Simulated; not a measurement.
**NbInAu in the AlB2 type: phonon-mediated transition temperature**

Aim: the phonon-mediated transition temperature of NbInAu in the AlB2 type at ambient pressure, over a range of μ*. The cell shown first is a relaxed one, from steps not shown here.

Method: DFT PBE, scalar-relativistic, plane waves, PAW; PAW set soft_1.

The structure was built from a prototype and need not be the compound's stable phase.

### Step 1. The cell after earlier relaxation steps

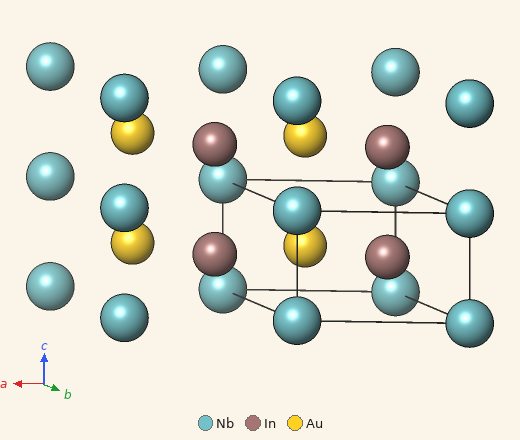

Start, viewed from a free direction; niobium teal, indium brown, gold yellow. 2×1×2 cells are drawn. Some periodic images of atoms are drawn too.

### Step 2. Coupling and resistivity: q 3×3×2, k 6×6×8, scattering 8×8×12

The run that gives the couplings also evaluates McMillan's and Allen and Dynes's formulas and, where asked, the Eliashberg equations, over a range of μ*.

Input file input.yaml:

```yaml
crystal:
  lattice:
    - [4.6831259005, 0.0, 0.0]
    - [-2.3415629502, 4.055705999, 0.0]
    - [0.0, 0.0, 3.0346917947]
  atoms:
    - { symbol: Nb, position: [0.0, 0.0, 0.0] }
    - { symbol: In, position: [0.3333333333, 0.6666666667, 0.5] }
    - { symbol: Au, position: [0.6666666667, 0.3333333333, 0.5] }
kpoints:
  mp_grid: { grid: [6, 6, 8] }
hamiltonian:
  xc: pbe
  pseudopotentials: { kind: paw, paw: { folder: soft_1 } }
scf:
  occupations: { method: methfessel_paxton, width: 0.2 }
output:
  eigenvalues: true
phonons:
  method: dfpt
  qmesh: [3, 3, 2]
  temperatures: { t_max: 1000, t_step: 50 }
  qpath:
    path:
      - [[0.0, 0.0, 0.0], [0.5, 0.0, 0.0], [0.33333333, 0.33333333, 0.0], [0.0, 0.0, 0.0], [0.0, 0.0, 0.5], [0.5, 0.0, 0.5], [0.33333333, 0.33333333, 0.5], [0.0, 0.0, 0.5]]
      - [[0.5, 0.0, 0.5], [0.5, 0.0, 0.0]]
      - [[0.33333333, 0.33333333, 0.5], [0.33333333, 0.33333333, 0.0]]
    npoints: 10
  electrical_resistivity:
    mesh: [8, 8, 12]
    temperatures: [20.0, 50.0, 77.0, 100.0, 150.0, 200.0, 300.0, 400.0, 600.0, 800.0]
  superconductivity: { mesh: [8, 8, 12] }
```

Run with:

```console
dft run input.yaml --threads 4 --pin off --max-ram 12288MiB --backend cpu --events-out ev --progress --plain --runs-dir out
```

Numbers of over 12 decimals in the logs are rounded to 6 here.

The program printed:

```text
Engine: dft, aarch64-unknown-linux-gnu
Pseudopotentials: kind: paw
Pseudopotential: Nb, paw, valence charge 13, recommended cutoff 420 eV (normal), soft_1/Nb.paw
Pseudopotential: In, paw, valence charge 13, recommended cutoff 420 eV (normal), soft_1/In.paw
Pseudopotential: Au, paw, valence charge 19, recommended cutoff 420 eV (normal), soft_1/Au.paw
Functional definition: PBE
  parameter kappa = 0.804
  parameter beta = 0.066725
  exchange = pbe_x(kappa = kappa, mu = beta*pi^2/3)
  correlation = pbe_c(beta = beta)
Crystal: 3 atoms, lattice volume = 57.639 Å³
Basis set: ecut = 420 eV, 1121 PW (Γ), exchange–correlation on 64×64×48 points (8 copies of the dense FFT grid, shifted against one another)
Bands: 27, of which v1, the nominal top of the filled ones, is band 23 counted from 1 (22 counted from 0)
Symmetry: 12 space group operations
k-points: 35 of 288 (time reversal used)
Non-local potential: Nb, projectors of the file, l = 0: 3, l = 1: 2, l = 2: 2, l = 3: 1
Non-local potential: In, projectors of the file, l = 0: 2, l = 1: 2, l = 2: 2, l = 3: 1
Non-local potential: Au, projectors of the file, l = 0: 3, l = 1: 2, l = 2: 2, l = 3: 1
PAW form: soft (Blöchl's): semilocal exchange-correlation on the pseudo side does not see the compensation charge
PAW one-centre angular grid: Nb, 590 points (default); XC on 64 Gauss nodes
PAW one-centre angular grid: In, 590 points (default); XC on 64 Gauss nodes
PAW one-centre angular grid: Au, 590 points (default); XC on 64 Gauss nodes
Initial density: superposition of atomic densities (chi_scale 0.1, normalization cell, long waves kept (reshape's long-wave potential 0.00 eV rms))
Initial wavefunctions: pseudopotential atomic-orbital guess
Functional: x = pbe(κ = 0.804, μ = 0.219515), c = pbe(β = 0.066725)
SCF iter   1: F=—  HF=-23310.928614 eV  |F-HF|=—  |Δ(HF+E_count)|=         —  Δρ=2.75e-1  dr2=9.47e1  ethr=3.10e-3  ⟨swp⟩=4.8  Hψ=3327  notcnv=0
preconditioner: auto → Kerker (q_TF=auto, 2.618 Å⁻¹)  [metal: Δε(μ)=0.088 eV  Ē_g=9.516 eV  σ=0.200 eV  W_gap=0.36  n_scr=20 (ndim 8)  ℏωp=26.3 eV  f_vac=0.000  D(μ)=2.37/eV (n_scr^D=26)]
SCF iter   2: F=—  HF=-23304.594014 eV  |F-HF|=—  |Δ(HF+E_count)|=    6.33e0  S|Δr|=    0.00e0  Δρ=1.45e-1  dr2=2.89e1  ethr=3.10e-3  ⟨swp⟩=2.7  Hψ=2126  notcnv=0  defer=2
SCF iter   3: F=—  HF=-23301.741992 eV  |F-HF|=—  |Δ(HF+E_count)|=    2.85e0  S|Δr|=    0.00e0  Δρ=4.04e-2  dr2=2.52e0  ethr=3.10e-3  ⟨swp⟩=2.8  Hψ=1715  notcnv=0
SCF iter   4: F=—  HF=-23301.293545 eV  |F-HF|=—  |Δ(HF+E_count)|=   4.48e-1  S|Δr|=    0.00e0  Δρ=1.49e-2  dr2=1.64e-1  ethr=3.10e-3  ⟨swp⟩=2.1  Hψ=1360  notcnv=0
SCF iter   5: F=—  HF=-23301.272858 eV  |F-HF|=—  |Δ(HF+E_count)|=   2.07e-2  S|Δr|=    0.00e0  Δρ=6.10e-3  dr2=6.20e-2  ethr=3.65e-4  ⟨swp⟩=1.1  Hψ=1093  notcnv=0
SCF iter   6: F=—  HF=-23301.260485 eV  |F-HF|=—  |Δ(HF+E_count)|=   1.24e-2  S|Δr|=    0.00e0  Δρ=1.08e-3  dr2=1.09e-3  ethr=1.38e-4  ⟨swp⟩=2.0  Hψ=1171  notcnv=0  defer=2
SCF iter   7: F=—  HF=-23301.260358 eV  |F-HF|=—  |Δ(HF+E_count)|=   1.27e-4  S|Δr|=    0.00e0  Δρ=2.77e-4  dr2=4.28e-5  ethr=2.43e-6  ⟨swp⟩=2.4  Hψ=1657  notcnv=0
SCF iter   8: F=—  HF=-23301.260353 eV  |F-HF|=—  |Δ(HF+E_count)|=   5.13e-6  S|Δr|=    0.00e0  Δρ=8.73e-5  dr2=4.48e-6  ethr=9.50e-8  ⟨swp⟩=2.0  Hψ=1455  notcnv=0
SCF iter   9: F=—  HF=-23301.260355 eV  |F-HF|=—  |Δ(HF+E_count)|=   2.04e-6  S|Δr|=    0.00e0  Δρ=2.69e-5  dr2=1.01e-6  ethr=9.96e-9  ⟨swp⟩=2.4  Hψ=1430  notcnv=0
SCF iter  10: F=—  HF=-23301.260355 eV  |F-HF|=—  |Δ(HF+E_count)|=   1.66e-7  S|Δr|=    0.00e0  Δρ=3.52e-6  dr2=1.01e-8  ethr=2.24e-9  ⟨swp⟩=2.0  Hψ=1155  notcnv=0
[...]
SCF 1 converged in 13 iterations: F = -23301.260355 eV  dr2 = 5.08e-13
  greatest PAW one-centre occupation: 1.000 electrons in one spin orbital (limit 2), on the Au atom at site 2 (counted from 0), in its partial waves of l = 0
phonons: the bands overlap, so this run is a metal and interpolates without the dipole-dipole term. If the crystal is really an insulator or semiconductor, its LO-TO splitting is missing
NSCF: frozen V_eff on 35 k-points
NSCF: frozen V_eff on 65 k-points
DFPT response loops at q = (0, 0, 0) (fractional): preconditioner auto → Kerker (q_TF=auto, 2.618 Å⁻¹) (partly filled bands, converged f_vac=0.000); β = 1.00, the filter's whole step (`scf.mixing.beta` (0.50) is not read by the response loops under this deck's `scf.mixing.preconditioner`; to damp them name `kerker` or `kerker_dos`, under which they read `scf.mixing.beta`, and type it under 1.00, their step now; both keys bind the ground state too); Broyden in place of MSR1
NSCF: frozen V_eff on 130 k-points
DFPT response loops at q = (0, 0, -0.5) (fractional): mixed as the last ones told, above
NSCF: frozen V_eff on 210 k-points
DFPT response loops at q = (0, 0.333333, 0) (fractional): mixed as the last ones told, above
NSCF: frozen V_eff on 210 k-points
DFPT response loops at q = (0, 0.333333, -0.5) (fractional): mixed as the last ones told, above
NSCF: frozen V_eff on 210 k-points
DFPT response loops at q = (0.333333, 0.333333, 0) (fractional): mixed as the last ones told, above
NSCF: frozen V_eff on 210 k-points
DFPT response loops at q = (0.333333, 0.333333, -0.5) (fractional): mixed as the last ones told, above
[...]
SCF iter   4: F=—  HF=-23301.293545 eV  |F-HF|=—  |Δ(HF+E_count)|=   4.48e-1  S|Δr|=    0.00e0  Δρ=1.49e-2  dr2=1.64e-1  ethr=3.10e-3  ⟨swp⟩=2.1  Hψ=1360  notcnv=0
SCF iter   5: F=—  HF=-23301.272858 eV  |F-HF|=—  |Δ(HF+E_count)|=   2.07e-2  S|Δr|=    0.00e0  Δρ=6.10e-3  dr2=6.20e-2  ethr=3.65e-4  ⟨swp⟩=1.1  Hψ=1093  notcnv=0
SCF iter   6: F=—  HF=-23301.260485 eV  |F-HF|=—  |Δ(HF+E_count)|=   1.24e-2  S|Δr|=    0.00e0  Δρ=1.08e-3  dr2=1.09e-3  ethr=1.38e-4  ⟨swp⟩=2.0  Hψ=1171  notcnv=0  defer=2
SCF iter   7: F=—  HF=-23301.260358 eV  |F-HF|=—  |Δ(HF+E_count)|=   1.27e-4  S|Δr|=    0.00e0  Δρ=2.77e-4  dr2=4.28e-5  ethr=2.43e-6  ⟨swp⟩=2.4  Hψ=1657  notcnv=0
SCF iter   8: F=—  HF=-23301.260353 eV  |F-HF|=—  |Δ(HF+E_count)|=   5.13e-6  S|Δr|=    0.00e0  Δρ=8.73e-5  dr2=4.48e-6  ethr=9.50e-8  ⟨swp⟩=2.0  Hψ=1455  notcnv=0
SCF iter   9: F=—  HF=-23301.260355 eV  |F-HF|=—  |Δ(HF+E_count)|=   2.04e-6  S|Δr|=    0.00e0  Δρ=2.69e-5  dr2=1.01e-6  ethr=9.96e-9  ⟨swp⟩=2.4  Hψ=1430  notcnv=0
SCF iter  10: F=—  HF=-23301.260355 eV  |F-HF|=—  |Δ(HF+E_count)|=   1.66e-7  S|Δr|=    0.00e0  Δρ=3.52e-6  dr2=1.01e-8  ethr=2.24e-9  ⟨swp⟩=2.0  Hψ=1155  notcnv=0
SCF iter  11: F=—  HF=-23301.260355 eV  |F-HF|=—  |Δ(HF+E_count)|=   1.16e-9  S|Δr|=    0.00e0  Δρ=7.72e-7  dr2=5.13e-10  ethr=2.24e-11  ⟨swp⟩=2.0  Hψ=1266  notcnv=0
[...]
400.00      1.4318e2              no      1.3574e2      1.3574e2      1.5807e2        1.5125e2          1.3730e2
    600.00      2.0437e2              no      1.9937e2      1.9937e2      2.1435e2        2.1756e2          1.9656e2
    800.00      2.5988e2              no      2.6231e2      2.6231e2      2.5502e2        2.7759e2          2.5073e2
  mean free path at 20 K (of a tensor a third of its trace): 196 nm by what each carries, 117 by the Fermi surface alone
  Hall coefficient in a weak field at 20 K (a third of the trace): 3.305e-11 m³/C (how far it moves between the two finest meshes is not known); by each state's relaxation time: 4.162e-11 m³/C; by a constant relaxation time: -2.010e-11 m³/C
  mean free path at 50 K (of a tensor a third of its trace): 17.7 nm by what each carries, 10.8 by the Fermi surface alone
  Hall coefficient in a weak field at 50 K (a third of the trace): -2.484e-11 m³/C (how far it moves between the two finest meshes is not known); by each state's relaxation time: -1.279e-11 m³/C; by a constant relaxation time: -2.237e-11 m³/C
  mean free path at 77 K (of a tensor a third of its trace): 8.65 nm by what each carries, 5.48 by the Fermi surface alone
  Hall coefficient in a weak field at 77 K (a third of the trace): -3.377e-11 m³/C (how far it moves between the two finest meshes is not known); by each state's relaxation time: -1.887e-11 m³/C; by a constant relaxation time: -2.311e-11 m³/C
  mean free path at 100 K (of a tensor a third of its trace): 6.09 nm by what each carries, 3.89 by the Fermi surface alone
  Hall coefficient in a weak field at 100 K (a third of the trace): -3.525e-11 m³/C (how far it moves between the two finest meshes is not known); by each state's relaxation time: -1.967e-11 m³/C; by a constant relaxation time: -2.323e-11 m³/C
  mean free path at 150 K (of a tensor a third of its trace): 3.80 nm by what each carries, 2.43 by the Fermi surface alone
  Hall coefficient in a weak field at 150 K (a third of the trace): -3.460e-11 m³/C (how far it moves between the two finest meshes is not known); by each state's relaxation time: -1.852e-11 m³/C; by a constant relaxation time: -2.245e-11 m³/C
  mean free path at 200 K (of a tensor a third of its trace): 2.81 nm by what each carries, 1.79 by the Fermi surface alone
  Hall coefficient in a weak field at 200 K (a third of the trace): -3.316e-11 m³/C (how far it moves between the two finest meshes is not known); by each state's relaxation time: -1.675e-11 m³/C; by a constant relaxation time: -2.074e-11 m³/C
  mean free path at 300 K (of a tensor a third of its trace): 1.90 nm by what each carries, 1.19 by the Fermi surface alone
  Hall coefficient in a weak field at 300 K (a third of the trace): -3.128e-11 m³/C (how far it moves between the two finest meshes is not known); by each state's relaxation time: -1.419e-11 m³/C; by a constant relaxation time: -1.613e-11 m³/C
  mean free path at 400 K (of a tensor a third of its trace): 1.47 nm by what each carries, 0.909 by the Fermi surface alone
  Hall coefficient in a weak field at 400 K (a third of the trace): -3.119e-11 m³/C (how far it moves between the two finest meshes is not known); by each state's relaxation time: -1.376e-11 m³/C; by a constant relaxation time: -1.190e-11 m³/C
  mean free path at 600 K (of a tensor a third of its trace): 1.06 nm by what each carries, 0.634 by the Fermi surface alone
  Hall coefficient in a weak field at 600 K (a third of the trace): -3.232e-11 m³/C (how far it moves between the two finest meshes is not known); by each state's relaxation time: -1.614e-11 m³/C; by a constant relaxation time: -6.932e-12 m³/C
  mean free path at 800 K (of a tensor a third of its trace): 0.836 nm by what each carries, 0.497 by the Fermi surface alone
  Hall coefficient in a weak field at 800 K (a third of the trace): -2.870e-11 m³/C (how far it moves between the two finest meshes is not known); by each state's relaxation time: -1.569e-11 m³/C; by a constant relaxation time: -2.677e-12 m³/C
  the resistivity times a path that all electrons share, by the Fermi surface of the deck's mesh alone (a third of the trace): 1.293e-15 Ω·m²
  not converged in the mesh (λ; λ_tr; the resistivity at 20 K by 34.53 %; the resistivity at 50 K by 34.68 %; the resistivity at 77 K by 30.74 %; the resistivity at 100 K by 26.75 %; the resistivity at 150 K by 21.75 %; the resistivity at 200 K by 17.83 %; the resistivity at 300 K by 15.38 %; the resistivity at 400 K by 13.99 %; the resistivity at 600 K by 10.36 %; the resistivity at 800 K by 6.01 %): between neighbo [...]
  vibrations of 18 cells: unjudged by the run; compare a larger repeat
  the changes of the potential over all sites missed a rigid shift's by 0.00 % (the site terms' by 0.02 %)
  between the force constants' wavevectors the phonons are obtained by Fourier interpolation alone: along a vector of fewer than three repeats the shortest translation of the supercell is 6.069 Å, and under 7.500 Å the phonon self-energy is left out by default: enlarge phonons.supercell (under dfpt, phonons.qmesh)
--- Superconductivity: potentials and phonons of a 3×3×2 supercell ---
           mesh         λ    ħω_log (meV)  μ* declared at (meV)
         8×8×12    1.0978           8.710               10.410
          4×4×6    0.9858           8.896               10.812
  λ by the species' shares of the modes' patterns: Nb 0.3999, In 0.2085, Au 0.4893
  with the Fermi level up to 24.7 meV (the hardest mode) off, states and modes as they are: density of states 1.4494 to 1.8133 /eV of one spin and cell, λ 0.8546 to 1.1170
  transition temperature on the deck's mesh (K), isotropic and anisotropic, restricted to the Fermi surface (FSR) and over the full bandwidth (FBW), and the last with the density of states resolved in a narrower window:
        μ*   McMillan   Allen–Dynes      iso. FSR      iso. FBW    aniso. FSR    aniso. FBW  narrow window
      0.08      8.748         9.480         9.138         8.553         9.454         8.644          8.636
      0.10      8.060         8.672         8.262         7.751         8.592         7.871          7.861
      0.12      7.381         7.892         7.422         6.977         7.767         7.126          7.115
      0.13      7.045         7.513         7.016         6.601         7.369         6.764          6.754
      0.14      6.713         7.140         6.621         6.232         6.981         6.410          6.402
      0.16      6.058         6.414         5.861         5.518         6.233         5.725          5.721
      0.20      4.802         5.045         4.470         4.197         4.865         4.460          4.467
  isotope coefficients −∂ln Tc/∂ln M under μ* = 0.13, the force constants as they are, of the isotropic transitions restricted to the Fermi surface and over the full bandwidth: Nb 0.205 and 0.192, In 0.068 and 0.065, Au 0.178 and 0.171
  gaps at the Fermi level over the full bandwidth under μ* = 0.1, 1.968 K: 0.443 to 1.619 meV
  gaps at the Fermi level over the full bandwidth under μ* = 0.13, 1.691 K: 0.306 to 1.380 meV
  gaps at the Fermi level over the full bandwidth under μ* = 0.16, 1.431 K: 0.191 to 1.162 meV
  not converged in the mesh (λ, the transition temperature): between neighbouring meshes, the two finest first, λ moves by 10.20 % and the anisotropic transition temperature over the full bandwidth at μ* = 0.13 by 6.15 %; converged means that the two finest part by at most 2.00 % and 5.00 %
  vibrations of 18 cells: unjudged by the run; compare a larger repeat
  the changes of the potential over all sites missed a rigid shift's by 0.00 % (the site terms' by 0.02 %)
  between the force constants' wavevectors the phonons are obtained by Fourier interpolation alone: along a vector of fewer than three repeats the shortest translation of the supercell is 6.069 Å, and under 7.500 Å the phonon self-energy is left out by default: enlarge phonons.supercell (under dfpt, phonons.qmesh)
[key lines of the parts left out:]
SCF converged after 13 iterations
Free energy (F): -23301.260355 eV
Fermi energy:    16.819198 eV
```

It took 3.8 min on 4 threads of Arm Neoverse V1, shared host; peak memory 0.85 GiB.

This step gave:

```yaml
volume_per_atom: 19.21 Å³/atom
metallic_on_mesh: yes
gap_on_the_k_mesh: 0 eV
zero_point_energy: 0.06094 eV/cell
share_of_imaginary_modes_in_the_plain_interpolation_between_solved_wavevectors: 0
highest_frequency_solved_or_plainly_interpolated: 199.1 cm⁻¹
debye_temperature_second_moment: 223 K
resistivity_at_300_k: 109.4 μΩ cm, mean of the axes
coupling_constant_lambda: 1.098
density_of_states_at_the_fermi_level: 1.775 states/eV a spin and cell
log_mean_phonon_energy_omega_log: 8.71 meV
transport_coupling_constant_lambda_tr: 1.032, 1.032, 1.359 (xx, yy, zz)
drude_plasma_energy: 3.273, 3.273, 3.293 eV (xx, yy, zz)
resistivity_times_mean_free_path: 13.13, 13.13, 12.51 × 10⁻¹⁶ Ω m² (xx, yy, zz)
second_moment_phonon_energy_omega: 10.41 meV
```

Transition temperatures:

```
  μ*  McMillan Tc (K)  Allen–Dynes Tc (K)  isotropic Fermi-surface Tc (K)  isotropic full bandwidth Tc (K)  anisotropic Fermi-surface Tc (K)  anisotropic full bandwidth Tc (K)  anisotropic narrow window Tc (K)
0.08             8.75                9.48                            9.14                             8.55                              9.45                               8.64                              8.64
 0.1             8.06                8.67                            8.26                             7.75                              8.59                               7.87                              7.86
0.12             7.38                7.89                            7.42                             6.98                              7.77                               7.13                              7.12
0.13             7.05                7.51                            7.02                              6.6                              7.37                               6.76                              6.75
0.14             6.71                7.14                            6.62                             6.23                              6.98                               6.41                               6.4
0.16             6.06                6.41                            5.86                             5.52                              6.23                               5.73                              5.72
 0.2              4.8                5.04                            4.47                              4.2                              4.86                               4.46                              4.47
```

[end of part 1 of 3]

[Logs are printed without paths, hosts, clocks, repeated set-up lines and the standing remarks that a program may print on its own settings, such as how far it seeks lower states.]

[Hosts, paths, dates, database ids (printed as entryN), source tags and the programs' standing remarks are cut or masked in the printed files.]
